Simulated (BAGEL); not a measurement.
**GeS (germanium sulfide): CASPT2(10,8)/6-31G(d) (density fitting with qzvpp-jkfit, spherical functions)**

What is the vertical electron affinity of GeS (germanium sulfide) at CASPT2(10,8)/6-31G* (density fitting with qzvpp-jkfit, spherical functions)? 

The results are computed with BAGEL 1.2.2.

12 further runs of the same task are left out: 2 that didn't finish, 10 set aside as unsound or not needed.

## 1. The structure to begin with

The species is GeS (2 atoms), meant as a singlet with charge 0. As SMILES, `[S+]#[Ge-]`. Geometry: the measured bond length.

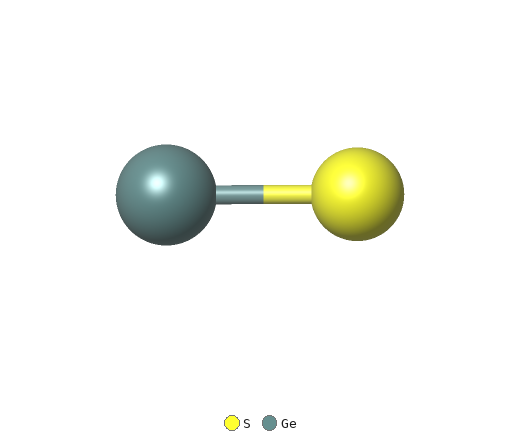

Viewed from a chosen angle; sulfur yellow, germanium teal.

## 2. A single-point energy at CASPT2(10,8)/6-31G(d) (density fitting with qzvpp-jkfit, spherical functions)

Input file job.json:

```json
{ "bagel" : [

{
  "title" : "molecule",
  "basis" : "6-31gs.json",
  "df_basis" : "qzvpp-jkfit",
  "angstrom" : true,
  "geometry" : [
    { "atom" : "S", "xyz" : [    0.000000,    0.000000,    0.000000 ] },
    { "atom" : "Ge", "xyz" : [    0.000000,    0.000000,    2.012086 ] }
  ]
},
{ "title" : "hf" },
{ "title" : "casscf", "nstate" : 1, "nact" : 8, "nclosed" : 19, "maxiter" : 200, "natocc" : true },
{ "title" : "print", "file" : "orbitals.molden", "orbitals" : true },
{ "title" : "smith", "method" : "caspt2", "ms" : true, "xms" : true, "sssr" : true, "shift" : 0.0, "ncore" : 14 }

]}
```

The basis set 6-31G* is read from a file made from the Basis Set Exchange's data (not shown).

Command:

```console
$ BAGEL_NUM_THREADS=1 BAGEL job.json > job.out
```

The program printed:

```text
* using 1 threads per process

  ===============================================================
  ===============================================================

  *** Geometry ***

  { "atom" : "S", "xyz" : [      0.000000,      0.000000,      0.000000 ] },
  { "atom" : "Ge", "xyz" : [      0.000000,      0.000000,      3.802291 ] },

  Number of auxiliary basis functions:      394

  Since a DF basis is specified, we compute 2- and 3-index integrals:
    o Being stored without compression. Storage requirement is 0.008 GB

  Number of basis functions:       50
  Number of electrons      :       48

    * METHOD: MOLECULE                             0.21

  *** RHF ***

  === Nuclear Repulsion ===
   134.6556418876

      * DIIS with orbital gradients will be used.

  === RHF iteration (6-31gs.json) ===
      0      -2472.56887430          0.01032214           0.04
      1      -2472.59150900          0.00942796           0.04
      2      -2472.62332332          0.00091874           0.04
      3      -2472.62379598          0.00041242           0.04
      4      -2472.62385501          0.00006375           0.04
      5      -2472.62385836          0.00002258           0.04
      6      -2472.62385899          0.00000749           0.04
      7      -2472.62385907          0.00000138           0.04
      8      -2472.62385907          0.00000052           0.04
      9      -2472.62385907          0.00000007           0.04
     10      -2472.62385907          0.00000002           0.04
     11      -2472.62385907          0.00000001           0.04
    * SCF iteration converged.

    * Permanent dipole moment:
           (   -0.000000,    -0.000000,    -1.115689) a.u.

    * METHOD: HF                                   0.68

  ---------------------------
      CASSCF calculation
  ---------------------------

    * nstate   :      1
    * nclosed  :     19
    * nact     :      8
    * nvirt    :     23
  === CASSCF iteration (6-31gs.json) ===

    * Using the second-order algorithm

      0  0     -2472.65831095     3.98e-03      0.06

      1  0     -2472.68938787     1.89e-03      0.24

      2  0     -2472.69651359     4.99e-04      0.22

      3  0     -2472.69732508     1.99e-04      0.23

      4  0     -2472.69751635     1.04e-04      0.22

      5  0     -2472.69756850     5.75e-05      0.22

      6  0     -2472.69758360     3.23e-05      0.24

      7  0     -2472.69758812     1.82e-05      0.23

      8  0     -2472.69758949     1.02e-05      0.24

      9  0     -2472.69758991     5.72e-06      0.23

     10  0     -2472.69759004     3.20e-06      0.24

     11  0     -2472.69759008     1.78e-06      0.23

     12  0     -2472.69759010     9.95e-07      0.24

     13  0     -2472.69759010     5.55e-07      0.23

     14  0     -2472.69759010     3.09e-07      0.24

     15  0     -2472.69759010     1.72e-07      0.23

     16  0     -2472.69759010     9.60e-08      0.24

     17  0     -2472.69759010     5.34e-08      0.22

     18  0     -2472.69759010     2.98e-08      0.23

     19  0     -2472.69759010     1.66e-08      0.21

     20  0     -2472.69759010     9.23e-09      0.22

    * Second-order optimization converged. *

     guess   0:   closed 11111...             open ........

  === FCI iteration ===

      0  0     -2472.62023566     5.27e-03      0.00
      1  0     -2472.68436177     2.54e-03      0.00
      2  0     -2472.69546051     9.80e-04      0.00
      3  0     -2472.69743124     2.58e-04      0.00
      4  0     -2472.69757226     9.20e-05      0.00
      5  0     -2472.69758829     2.94e-05      0.00
      6  0     -2472.69758993     9.46e-06      0.00
      7  0     -2472.69759008     3.35e-06      0.00
      8  0     -2472.69759010     1.09e-06      0.00
      9  0     -2472.69759010     2.60e-07      0.00
     10  0     -2472.69759010     6.87e-08      0.00
     11  0     -2472.69759010     1.91e-08      0.00
     12  0     -2472.69759010     4.77e-09      0.00
     13  0     -2472.69759010     1.24e-09      0.00
     14  0     -2472.69759010     3.49e-10      0.00
     15  0 *   -2472.69759010     8.57e-11      0.00

     * ci vector, state   0, <S^2> = -0.0000
       22222...    -0.9614235954
       2222.2..     0.1093504835
       222.2.2.     0.1093504835
       222abab.    -0.0739021011
       222baba.    -0.0739021011
       2.222.2.     0.0577975276
       2.2222..     0.0577975276
       22.22..2     0.0559225787

    * METHOD: CASSCF                               4.80

    * METHOD: PRINT                                0.01

  === SMITH program ===

    * freezing 14 orbitals

    * Approximate memory requirement for SMITH calulation per MPI process:
      o Storage requirement for T-amplitude, lambda, and residual is 0.00 GB
      o Storage requirement for MO integrals is 0.00 GB
    * Calculating and saving rdm4f

    * Zeroth order energy : state  0       -5.2123124195

    * CASPT2 iteration is performed using redundant basis

      ---- iteration ----

        0    -0.29420849     0.00555867      0.13
        1    -0.29501994     0.00052616      0.13
        2    -0.29503320     0.00005242      0.13
        3    -0.29503331     0.00000667      0.13
        4    -0.29503331     0.00000068      0.14

      -------------------

    * CASPT2 energy : state  0    -2472.9926234130
        reference weight              0.9239665550

    * METHOD: SMITH                                2.22

  ===============================================================
```

Wall time 8.1 s (1 thread of Arm Neoverse N1, shared host); peak memory 0.21 GiB.

## 3. The doublet anion at the same level

Input file job.json:

```json
{ "bagel" : [

{
  "title" : "molecule",
  "basis" : "6-31gs.json",
  "df_basis" : "qzvpp-jkfit",
  "angstrom" : true,
  "geometry" : [
    { "atom" : "S", "xyz" : [       0.000000,       0.000000,       0.000000 ] },
    { "atom" : "Ge", "xyz" : [       0.000000,       0.000000,       2.012086 ] }
  ]
},

{ "title" : "hf" },

{ "title" : "casscf", "nstate" : 1, "nact" : 8, "nclosed" : 19, "charge" : -1, "nspin" : 1, "maxiter" : 200, "natocc" : true },

{ "title" : "print", "file" : "orbitals.molden", "orbitals" : true },

{ "title" : "smith", "method" : "caspt2", "ms" : true, "xms" : true, "sssr" : true, "shift" : 0.0, "ncore" : 14 }

]}
```

The basis set 6-31G* is read from a file made from the Basis Set Exchange's data (not shown).

Command:

```console
$ BAGEL_NUM_THREADS=1 BAGEL job.json > job.out
```

The program printed:

```text
* using 1 threads per process

  ===============================================================
  ===============================================================

  *** Geometry ***

  { "atom" : "S", "xyz" : [      0.000000,      0.000000,      0.000000 ] },
  { "atom" : "Ge", "xyz" : [      0.000000,      0.000000,      3.802291 ] },

  Number of auxiliary basis functions:      394

  Since a DF basis is specified, we compute 2- and 3-index integrals:
    o Being stored without compression. Storage requirement is 0.008 GB

  Number of basis functions:       50
  Number of electrons      :       48

    * METHOD: MOLECULE                             0.22

  *** RHF ***

  === Nuclear Repulsion ===
   134.6556418876

      * DIIS with orbital gradients will be used.

  === RHF iteration (6-31gs.json) ===
      0      -2472.56887430          0.01032214           0.04
      1      -2472.59150900          0.00942796           0.04
      2      -2472.62332332          0.00091874           0.04
      3      -2472.62379598          0.00041242           0.04
      4      -2472.62385501          0.00006375           0.04
      5      -2472.62385836          0.00002258           0.04
      6      -2472.62385899          0.00000749           0.04
      7      -2472.62385907          0.00000138           0.04
      8      -2472.62385907          0.00000052           0.04
      9      -2472.62385907          0.00000007           0.04
     10      -2472.62385907          0.00000002           0.04
     11      -2472.62385907          0.00000001           0.04
    * SCF iteration converged.

    * Permanent dipole moment:
           (   -0.000000,    -0.000000,    -1.115689) a.u.

    * METHOD: HF                                   0.70

  ---------------------------
      CASSCF calculation
  ---------------------------

    * nstate   :      1
    * nclosed  :     19
    * nact     :      8
    * nvirt    :     23
  === CASSCF iteration (6-31gs.json) ===

    * Using the second-order algorithm

      0  0     -2472.62841254     1.05e-02      0.05

      1  0     -2472.65607396     1.80e-03      0.23

      2  0     -2472.66218046     5.44e-04      0.22

      3  0     -2472.66300361     2.27e-04      0.23

      4  0     -2472.66326933     1.15e-04      0.23

      5  0     -2472.66335852     6.53e-05      0.24

      6  0     -2472.66338888     3.95e-05      0.25

      7  0     -2472.66339958     2.44e-05      0.25

      8  0     -2472.66340346     1.51e-05      0.28

      9  0     -2472.66340491     9.39e-06      0.27

     10  0     -2472.66340545     5.82e-06      0.24

     11  0     -2472.66340565     3.61e-06      0.24

     12  0     -2472.66340573     2.23e-06      0.25

     13  0     -2472.66340576     1.38e-06      0.24

     14  0     -2472.66340577     8.54e-07      0.26

     15  0     -2472.66340577     5.28e-07      0.27

     16  0     -2472.66340578     3.26e-07      0.27

     17  0     -2472.66340578     2.01e-07      0.24

     18  0     -2472.66340578     1.24e-07      0.24

     19  0     -2472.66340578     7.69e-08      0.24

     20  0     -2472.66340578     4.75e-08      0.26

     21  0     -2472.66340578     2.94e-08      0.26

     22  0     -2472.66340578     1.81e-08      0.25

     23  0     -2472.66340578     1.12e-08      0.25

     24  0     -2472.66340578     6.93e-09      0.23

    * Second-order optimization converged. *

     guess   0:   closed 11111...             open .....1..

  === FCI iteration ===

      0  0     -2472.61854323     5.48e-03      0.00
      1  0     -2472.65708772     2.27e-03      0.00
      2  0     -2472.66269784     7.19e-04      0.00
      3  0     -2472.66336123     1.79e-04      0.00
      4  0     -2472.66340195     5.36e-05      0.00
      5  0     -2472.66340540     1.53e-05      0.00
      6  0     -2472.66340574     4.74e-06      0.00
      7  0     -2472.66340577     1.70e-06      0.00
      8  0     -2472.66340578     5.02e-07      0.00
      9  0     -2472.66340578     1.39e-07      0.00
     10  0     -2472.66340578     3.58e-08      0.00
     11  0     -2472.66340578     8.22e-09      0.00
     12  0     -2472.66340578     2.49e-09      0.00
     13  0     -2472.66340578     6.52e-10      0.00
     14  0     -2472.66340578     1.53e-10      0.00
     15  0 *   -2472.66340578     3.96e-11      0.00

     * ci vector, state   0, <S^2> = 0.7500
       22222a..     0.9752555711
       2222.a2.     0.1161051324
       22a2b2a.    -0.0697324240
       2.222a2.     0.0604007806
       222.2a.2     0.0591913593
       222abaab    -0.0552455935
       222baaba    -0.0546242717
       22a2a2b.    -0.0511395308

    * METHOD: CASSCF                               6.09

    * METHOD: PRINT                                0.01

  === SMITH program ===

    * freezing 14 orbitals

    * Approximate memory requirement for SMITH calulation per MPI process:
      o Storage requirement for T-amplitude, lambda, and residual is 0.00 GB
      o Storage requirement for MO integrals is 0.00 GB
    * Calculating and saving rdm4f

    * Zeroth order energy : state  0       -2.8613822735

    * CASPT2 iteration is performed using redundant basis

      ---- iteration ----

        0    -0.32063561     0.00556628      0.14
        1    -0.32149171     0.00054320      0.15
        2    -0.32150777     0.00005927      0.14
        3    -0.32150792     0.00000777      0.14
        4    -0.32150792     0.00000099      0.15

      -------------------

    * CASPT2 energy : state  0    -2472.9849136999
        reference weight              0.9087006846

    * METHOD: SMITH                                2.29

  ===============================================================
```

It took 9.6 s on 1 thread of Arm Neoverse N1, shared host; peak memory 0.14 GiB.

## 4. What came out

Level: CASPT2(10,8)/6-31G* (density fitting with qzvpp-jkfit, spherical functions), 14 core orbitals frozen.

| quantity | value |
| --- | --- |
| singlet GeS: total energy | -2472.99262 Eh |
| doublet anion: total energy | -2472.98491 Eh |
| vertical electron affinity (to the doublet anion) | -0.210 eV |

In words: The anion lies 0.21 eV (20.2 kJ/mol) above the neutral: the electron isn't bound at this level, and such a value depends on the basis. Without diffuse functions anions come out too high.
